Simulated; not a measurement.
# SrO (NiAs type): testing the settings of Wannier runs

Aim: run 3 Wannier inputs for SrO (NiAs type) as typed, and read from each log whether it ends well.

Computed with an electronic-structure code (plane waves, PAW; the settings change from run to run, as each input shows, unless a step's input says otherwise).

### Step 1. The system as given

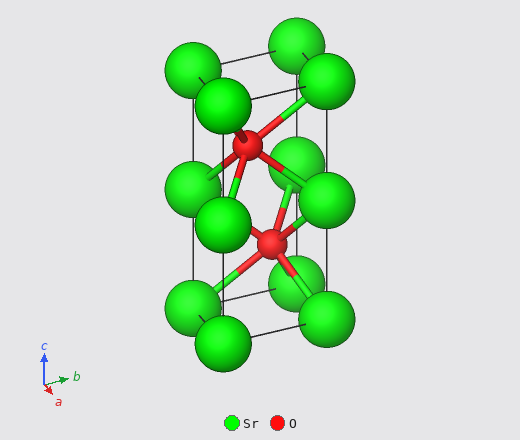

The starting structure, seen slightly off an axis (strontium green, oxygen red). Atoms on the faces are drawn again on the opposite ones.

As a file:

```cif
data_structure
_symmetry_space_group_name_H-M 'P6_3/mmc'
_symmetry_Int_Tables_number 194
_cell_length_a 3.5632
_cell_length_b 3.5632
_cell_length_c 6.2551
_cell_angle_alpha 90.000
_cell_angle_beta 90.000
_cell_angle_gamma 120.000
_cell_volume 68.78
loop_
_atom_site_label
_atom_site_type_symbol
_atom_site_symmetry_multiplicity
_atom_site_Wyckoff_symbol
_atom_site_fract_x
_atom_site_fract_y
_atom_site_fract_z
_atom_site_occupancy
Sr1 Sr 2 a 0.00000 0.00000 0.00000 1
O1 O 2 c 0.33333 0.66667 0.25000 1
```

Cell and atoms come from an earlier r2SCAN relaxation.

### Step 2. Try 1

Input file input.yaml:

```yaml
crystal:
  lattice:
    - [3.5632380093, 0.0, 0.0]
    - [-1.7816190046, 3.0858546358, 0.0]
    - [0.0, 0.0, 6.2551048169]
  atoms:
    - { symbol: Sr, position: [0.0, 0.0, 0.0] }
    - { symbol: Sr, position: [0.0, 0.0, 0.5] }
    - { symbol: O, position: [0.3333333333, 0.6666666667, 0.25] }
    - { symbol: O, position: [0.6666666667, 0.3333333333, 0.75] }
kpoints:
  mp_grid: { grid: [6, 6, 4] }
  band_path:
    path:
      - [[0.0, 0.0, 0.0], [0.5, -2.897637682917e-17, 0.0], [0.3333333333333, 0.3333333333333, 0.0], [0.0, 0.0, 0.0], [0.0, 0.0, 0.5], [0.5, -2.897637682917e-17, 0.5], [0.3333333333333, 0.3333333333333, 0.5], [0.0, 0.0, 0.5]]
      - [[0.5, -2.897637682917e-17, 0.5], [0.5, -2.897637682917e-17, 0.0]]
      - [[0.3333333333333, 0.3333333333333, 0.5], [0.3333333333333, 0.3333333333333, 0.0]]
    npoints: 10
hamiltonian:
  xc: pbe
scf:
  occupations: { method: fixed }
  n_extra_bands: 6
output:
  forces: false
  stress: false
  eigenvalues: true
  wannier:
    kmesh: [6, 6, 4]
    projections:
      - { species: O, l: s, shell: 2 }
      - { species: O, l: p, shell: 2 }
      - { species: Sr, l: s, shell: 5 }
    minimise: true
    write_hr: true
    conv_tol: 1.0e-08
    max_iter: 1000
```

The run is started by

```bash
> dft run input.yaml --threads 4 --pin off --max-ram 3686MiB --backend cpu --events-out ev --progress --plain --runs-dir out
```

Standard output, shortened:

```text
Warning: RAYON_NUM_THREADS=4 ignored (pool sized by the plan → 4); use --threads N
scf.n_extra_bands = 6 over 16 filled bands (N_el = 32.0): the run solves 22 bands
[...]
Pseudopotentials: kind: paw
Pseudopotential: Sr, paw, valence charge 10, recommended cutoff 420 eV (normal), Sr.paw
Pseudopotential: O, paw, valence charge 6, recommended cutoff 420 eV (normal), O.paw
Functional definition: PBE
[...]
Crystal: 4 atoms, lattice volume = 68.779 Å³
Basis set: ecut = 420 eV, 1299 PW (Γ)
Bands: 22, of which v1, the nominal top of the filled ones, is band 16 counted from 1 (15 counted from 0)
Symmetry: 24 space group operations
Space group: P63/mmc (ITA 194), of the structure as read, at distance tolerance 4.1e-5 Å
k-points: 21 of 144
[...]
SCF iter   1: F=—  HF=-8228.644171 eV  |F-HF|=—  |Δ(HF+E_count)|=         —  Δρ=1.32e-3  dr2=1.37e-3  ethr=1.77e-3  ⟨swp⟩=5.9  Hψ=2337  notcnv=0  defer=69
[...]
SCF iter   6: F=-8228.644335 eV  HF=-8228.644335 eV  |F-HF|=2.14e-9  |Δ(HF+E_count)|=   2.42e-7  Δρ=4.74e-6  dr2=1.17e-8  ethr=3.13e-10  ⟨swp⟩=10.0  Hψ=2589  notcnv=0
[...]
NSCF: frozen V_eff on 93 k-points
NSCF: frozen V_eff on 25 k-points
the Wannier pass solved 25 of the 144 points of its mesh, and has the states at the others by symmetry: states obtained by the crystal's operations at points that were solved too leave a residual of 2.98e-13 eV (read by the count's bands and the next), within 5.56e-6 eV
NSCF: frozen V_eff on 25 k-points
the Wannier pass solved 25 of the 144 points of its mesh, and has the states at the others by symmetry: states obtained by the crystal's operations at points that were solved too leave a residual of 5.99e-13 eV (read by the count's bands and the next), within 5.56e-6 eV
NSCF: frozen V_eff on 25 k-points
the Wannier pass solved 25 of the 144 points of its mesh, and has the states at the others by symmetry: states obtained by the crystal's operations at points that were solved too leave a residual of 5.34e-13 eV (read by the count's bands and the next), within 5.56e-6 eV
SCF converged after 6 iterations
Free energy (F): -8228.644335 eV
[...]
E sigma→0 (E₀):  -8228.644335 eV
Fermi energy:    7.912831 eV
[...]
--- Band table (eV; the first three rows and the last of 21) ---
  k-point 0: bands = ["-24.8532", "-24.6412", "-9.0879", "-7.1984", "-6.4949", "-6.4949", "-6.2911", "-6.2911", "-6.1749", "-5.2957", "5.8238", "6.9525", "6.9525", "7.7736", "7.9128", "7.9128", "11.3547", "12.2999", "14.5070", "14.5070", "14.8702", "14.8702"]
[...]
Wannier search: line search 1 of at most 1000: gauge-dependent spread (as the search counts it) 3.3832905 Å², largest recent change 1.3e0 Å² and fall left 2.5e-2 Å² against conv_tol 1.0e-8 Å², 0 stops escaped
```

Run time: 5.2 s. Hardware: 4 threads of Arm Neoverse V2, shared host; peak memory 0.4 GiB.

wannier.win names the bands that the functions span: 11-16, combinations of 3-29 (counted from 1; 16 are filled). Combinations are drawn from entangled bands, so such a model needn't follow any one band.

The head of wannier.spreads.toml:

```toml
omega_i_ang2 = 31.003838558592207
omega_d_ang2 = 0.002668386254210653
omega_od_ang2 = 2.427878006685689
omega_total_ang2 = 33.43438495153211
least_projectability = 0.469549431534578
b_vectors_match_mmn = true
n_iter = 46
converged = true
rejected_fitted_steps = 1
```

The functions (centres in Å, on-site energies from the top of the filled bands):

```csv
n,x,y,z,spread (Å²),on-site (eV),nearest atoms,distance (Å)
1,-0.283,2.221,1.681,1.442,-4.151,O3,0.35
2,1.498,0.865,4.574,1.442,-4.151,O4,0.35
3,0.000,2.057,1.212,1.467,-4.306,O3,0.35
4,0.283,2.221,1.681,1.442,-4.151,O3,0.35
5,0.000,1.730,1.681,1.442,-4.151,O3,0.35
6,1.782,1.029,5.043,1.467,-4.306,O4,0.35
7,2.065,0.865,4.574,1.442,-4.150,O4,0.35
8,1.782,1.356,4.574,1.442,-4.151,O4,0.35
9,0.000,0.000,0.000,10.914,7.334,Sr1,0.00
10,0.000,0.000,3.128,10.936,7.359,Sr2,0.00
```

Along the path each interpolated band stays within 0.77, 0.39, 0.03, 0.03, 0.02, 0.02, 0.03, 0.02, 4.44, 4.52 eV of the nearest computed level, from the lowest band up.

Misses of an eV or more mean that the model does not follow those bands.

### Step 3. Try 2

Changes to input.yaml since step 2:

```diff
@@ -29,9 +29,6 @@
     kmesh: [6, 6, 4]
-    projections:
-      - { species: O, l: s, shell: 2 }
-      - { species: O, l: p, shell: 2 }
-      - { species: Sr, l: s, shell: 5 }
+    projections: [{ species: O, l: s, shell: 2 }, { species: O, l: p, shell: 2 }]
     minimise: true
     write_hr: true
-    conv_tol: 1.0e-08
+    conv_tol: 0.001
     max_iter: 1000
```

The run is started by

```bash
> dft run input.yaml --threads 4 --pin off --max-ram 3686MiB --backend cpu --events-out ev --progress --plain --runs-dir out
```

Standard output, shortened:

```text
Warning: RAYON_NUM_THREADS=4 ignored (pool sized by the plan → 4); use --threads N
scf.n_extra_bands = 6 over 16 filled bands (N_el = 32.0): the run solves 22 bands
[...]
Pseudopotentials: kind: paw
Pseudopotential: Sr, paw, valence charge 10, recommended cutoff 420 eV (normal), Sr.paw
Pseudopotential: O, paw, valence charge 6, recommended cutoff 420 eV (normal), O.paw
Functional definition: PBE
[...]
Crystal: 4 atoms, lattice volume = 68.779 Å³
Basis set: ecut = 420 eV, 1299 PW (Γ)
Bands: 22, of which v1, the nominal top of the filled ones, is band 16 counted from 1 (15 counted from 0)
Symmetry: 24 space group operations
Space group: P63/mmc (ITA 194), of the structure as read, at distance tolerance 4.1e-5 Å
k-points: 21 of 144
[...]
SCF iter   1: F=—  HF=-8228.644171 eV  |F-HF|=—  |Δ(HF+E_count)|=         —  Δρ=1.32e-3  dr2=1.37e-3  ethr=1.77e-3  ⟨swp⟩=5.9  Hψ=2337  notcnv=0  defer=69
[...]
SCF iter   6: F=-8228.644335 eV  HF=-8228.644335 eV  |F-HF|=2.14e-9  |Δ(HF+E_count)|=   2.42e-7  Δρ=4.74e-6  dr2=1.17e-8  ethr=3.13e-10  ⟨swp⟩=10.0  Hψ=2589  notcnv=0
[...]
NSCF: frozen V_eff on 93 k-points
NSCF: frozen V_eff on 25 k-points
the Wannier pass solved 25 of the 144 points of its mesh, and has the states at the others by symmetry: states obtained by the crystal's operations at points that were solved too leave a residual of 2.98e-13 eV (read by the count's bands and the next), within 5.56e-6 eV
SCF converged after 6 iterations
Free energy (F): -8228.644335 eV
[...]
E sigma→0 (E₀):  -8228.644335 eV
Fermi energy:    7.912831 eV
[...]
--- Band table (eV; the first three rows and the last of 21) ---
[... band rows left out ...]
[...]
Wannier search: line search 1 of at most 1000: gauge-dependent spread (as the search counts it) 1.9558841 Å², largest recent change 6.3e-2 Å² and fall left 6.6e-5 Å² against conv_tol 1.0e-3 Å², 0 stops escaped
WARN: <dir> 22 periodic images of 22 elements of H(R) lie 4.88e-4 to 1.95e-3 Å beyond their element's nearest image, near the 9.77e-4 Å window within which an element is shared among its images; whether they share it moves the interpolated H(k) by 4.1e-3 eV (Frobenius norm, root mean [...]
```

Run time: 2 s. Hardware: 4 threads of Arm Neoverse V2, shared host; peak memory 0.31 GiB.

wannier.win names the bands that the functions span: 11-16, combinations of 3-10 (counted from 1; 16 are filled). Combinations are drawn from entangled bands, so such a model needn't follow any one band.

The head of wannier.spreads.toml:

```toml
omega_i_ang2 = 10.600467506468618
omega_d_ang2 = 0.0030877097305266315
omega_od_ang2 = 1.004811219972465
omega_total_ang2 = 11.60836643617161
least_projectability = 0.8785138381765608
b_vectors_match_mmn = true
n_iter = 29
converged = true
rejected_fitted_steps = 2
```

The functions (centres in Å, on-site energies from the top of the filled bands):

| n | x | y | z | spread (Å²) | on-site (eV) | nearest atoms | distance (Å) |
| --- | --- | --- | --- | --- | --- | --- | --- |
| 1 | 0.293 | 2.216 | 1.437 | 1.445 | -4.237 | O3 | 0.36 |
| 2 | 1.492 | 0.870 | 4.827 | 1.446 | -4.266 | O4 | 0.36 |
| 3 | -0.007 | 2.081 | 1.928 | 1.470 | -4.561 | O3 | 0.37 |
| 4 | -0.287 | 2.217 | 1.425 | 1.446 | -4.253 | O3 | 0.36 |
| 5 | 0.001 | 1.714 | 1.466 | 1.443 | -4.220 | O3 | 0.36 |
| 6 | 1.776 | 1.005 | 4.330 | 1.466 | -4.464 | O4 | 0.36 |
| 7 | 2.075 | 0.867 | 4.818 | 1.446 | -4.273 | O4 | 0.36 |
| 8 | 1.784 | 1.373 | 4.789 | 1.445 | -4.268 | O4 | 0.36 |

Along the path each interpolated band stays within 0.77, 0.38, 0.00, 0.01, 0.01, 0.01, 0.01, 0.02 eV of the nearest computed level, from the lowest band up.

### Step 4. Try 3

Changes to input.yaml since step 3:

```diff
@@ -28,7 +28,7 @@
   wannier:
-    kmesh: [6, 6, 4]
-    projections: [{ species: O, l: s, shell: 2 }, { species: O, l: p, shell: 2 }]
+    kmesh: [7, 7, 7]
+    projections: [{ species: O, l: p, shell: 2 }]
     minimise: true
     write_hr: true
-    conv_tol: 0.001
+    conv_tol: 1.0e-08
     max_iter: 1000
```

The run is started by

```bash
> dft run input.yaml --threads 4 --pin off --max-ram 3686MiB --backend cpu --events-out ev --progress --plain --runs-dir out
```

Standard output, shortened:

```text
Warning: RAYON_NUM_THREADS=4 ignored (pool sized by the plan → 4); use --threads N
scf.n_extra_bands = 6 over 16 filled bands (N_el = 32.0): the run solves 22 bands
[...]
Pseudopotentials: kind: paw
Pseudopotential: Sr, paw, valence charge 10, recommended cutoff 420 eV (normal), Sr.paw
Pseudopotential: O, paw, valence charge 6, recommended cutoff 420 eV (normal), O.paw
Functional definition: PBE
[...]
Crystal: 4 atoms, lattice volume = 68.779 Å³
Basis set: ecut = 420 eV, 1299 PW (Γ)
Bands: 22, of which v1, the nominal top of the filled ones, is band 16 counted from 1 (15 counted from 0)
Symmetry: 24 space group operations
Space group: P63/mmc (ITA 194), of the structure as read, at distance tolerance 4.1e-5 Å
k-points: 21 of 144
[...]
SCF iter   1: F=—  HF=-8228.644171 eV  |F-HF|=—  |Δ(HF+E_count)|=         —  Δρ=1.32e-3  dr2=1.37e-3  ethr=1.77e-3  ⟨swp⟩=5.9  Hψ=2337  notcnv=0  defer=69
[...]
SCF iter   6: F=-8228.644335 eV  HF=-8228.644335 eV  |F-HF|=2.14e-9  |Δ(HF+E_count)|=   2.42e-7  Δρ=4.74e-6  dr2=1.17e-8  ethr=3.13e-10  ⟨swp⟩=10.0  Hψ=2589  notcnv=0
[...]
NSCF: frozen V_eff on 93 k-points
NSCF: frozen V_eff on 36 k-points
the Wannier pass solved 36 of the 343 points of its mesh, and has the states at the others by symmetry: states obtained by the crystal's operations at points that were solved too leave a residual of 3.09e-13 eV (read by the count's bands and the next), within 4.76e-6 eV
SCF converged after 6 iterations
Free energy (F): -8228.644335 eV
[...]
E sigma→0 (E₀):  -8228.644335 eV
Fermi energy:    7.912831 eV
[...]
--- Band table (eV; the first three rows and the last of 21) ---
[... band rows left out ...]
[...]
Wannier search: line search 1 of at most 1000: gauge-dependent spread (as the search counts it) 0.0224380 Å², largest recent change 1.9e-4 Å² and fall left 1.3e-9 Å² against conv_tol 1.0e-8 Å², 0 stops escaped
```

Wall time 2.5 s (4 threads of Arm Neoverse V2, shared host); peak memory 0.4 GiB.

wannier.win names the bands that the functions span: 11-16 (counted from 1; 16 are filled).

The head of wannier.spreads.toml:

```toml
omega_i_ang2 = 8.151031814121836
omega_d_ang2 = 0.0016750682283168902
omega_od_ang2 = 0.020762785654162088
omega_total_ang2 = 8.173469668004316
least_projectability = 0.8789826224583673
b_vectors_match_mmn = true
n_iter = 17
converged = true
rejected_fitted_steps = 0
```

The functions (centres in Å, on-site energies from the top of the filled bands):

```csv
n,x,y,z,spread (Å²),on-site (eV),nearest atoms,distance (Å)
1,0.000,2.057,1.564,1.379,-0.935,O3,0.00
2,-0.009,2.068,1.564,1.354,-0.859,O3,0.01
3,0.009,2.047,1.564,1.354,-0.859,O3,0.01
4,1.782,1.029,4.691,1.379,-0.935,O4,0.00
5,1.773,1.018,4.691,1.354,-0.859,O4,0.01
6,1.791,1.039,4.691,1.354,-0.859,O4,0.01
```

Along the path each interpolated band stays within 0.00, 0.00, 0.00, 0.00, 0.00, 0.00 eV of the nearest computed level, from the lowest band up.

### Step 5. Summary

```tsv
try	settings	ended	result	time
1	PBE, 10 functions, 6×6×4	converged	spread 33.43 Å²	5.2 s
2	PBE, 8 functions, 6×6×4	converged	spread 11.61 Å²	2 s
3	PBE, 6 functions, 7×7×7	converged	spread 8.17 Å²	2.5 s
```

**Reading.** 3 converged. Over the sound inputs the mean spread of a function spans 1.36 to 3.34 Å². These values shouldn't be quoted for the material: the settings weren't chosen for accuracy.
